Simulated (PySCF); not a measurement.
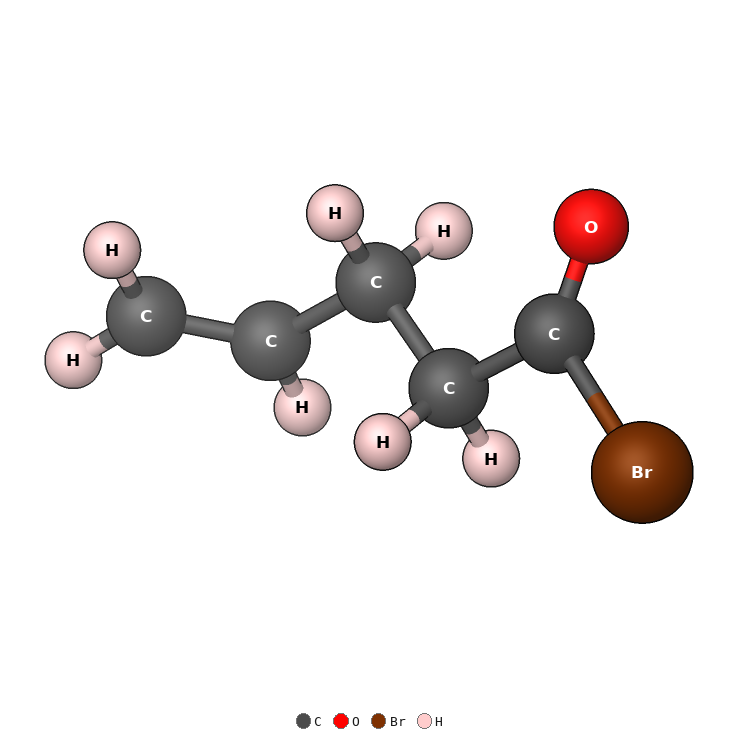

The geometry was computed by an optimisation with GFN2-xTB. No frequency run is at hand to confirm it as a minimum. Level of theory: CAM-B3LYP/def2-SVPD, gas phase (PySCF 2.14.0). Excitations: vertical, linear response.

Predict the main results.

The species is C₅H₇BrO (`C=CCCC(=O)Br`).
- dipole moment: 3.01 D
- HOMO energy (Kohn–Sham orbital): −9.23 eV
- LUMO energy (Kohn–Sham orbital): −0.09 eV
- HOMO–LUMO gap: 9.14 eV
- mean static polarisability: 87.9 bohr³
- lowest vertical singlet excitation: 4.99 eV
- its oscillator strength: 0.000
- brightest of the 8 lowest singlets: 7.32 eV
- its oscillator strength: 0.78

The geometry is semi-empirical. Around Br such bond lengths and angles can be off by a tenth of an ångström or more and by several degrees, and values that hang on the shape move with them.

The TDDFT CAM-B3LYP/def2-SVPD run behind this (14 atoms in its input) took 57 s (wall time) on one thread of Intel Xeon 6975P-C, with a peak memory of 1.1 GiB. The host was shared with other jobs.
